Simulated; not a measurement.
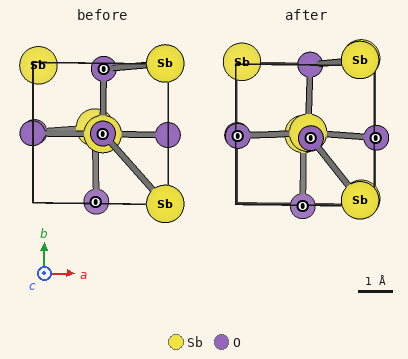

The structure of crystalline Sb2O3 (a generated structure, set up in P1) (coarse preliminary run) before (left) and after (right) a relaxation, at one scale.

The picture is a ball-and-stick view of the cell of the calculation, seen along the c axis.

All numbers below come from DFT PBE, scalar-relativistic, plane waves, PAW. Set-up: plane-wave cutoff 420 eV; k-point mesh 6 × 6 × 4; occupations gaussian; smearing width 0.2 eV; no spin polarisation; cell and atoms relaxed; force threshold 0.025 eV/Å; at most 60 steps.

Question: Summarise the run.

Answer: The run was cut off at its time limit before the relaxation converged, so the last structure is only a point on the way. A Sb atom moves most relative to the cell: 0.38 Å roughly along [−3 2 −1]. By element the largest moves are Sb 0.38 Å, O 0.21 Å. Cell: a 4.093 → 4.184 Å (+2.2 %), b 4.244 → 4.242 Å (0.0 %), c 8.425 → 8.438 Å (+0.2 %), α 90.0° → 90.6°, β 89.9° → 90.4°. Volume +2.3 %. Some distances before and after: O–Sb 2.841 → 2.398 Å, O–Sb 2.754 → 2.345 Å, O–Sb 1.834 → 2.009 Å, O–Sb 2.226 → 2.101 Å. Bond angles that change, for instance: O–Sb–O 87.3° → 80.5°, O–Sb–O 166.5° → 172.5°, Sb–O–Sb 170.8° → 176.6°. The space group stays P1 (No. 1). After 2 geometry steps the energy has fallen by 115 meV per atom. Largest force component: 4.1 eV/Å at the start, 1.1 eV/Å at the end. The pressure goes from 4.70 to 1.62 GPa.

The PBE cell relaxation behind this (10 atoms in its input) was stopped at its time limit after 9.6 min of wall time on one thread of Arm Neoverse N1, with a peak memory of 0.72 GiB. The command was `dft run input.yaml --threads 1 --pin off --max-ram 2048MiB --backend cpu --events-out ev --progress --plain --runs-dir out`. The host was shared, and the program was a development build.
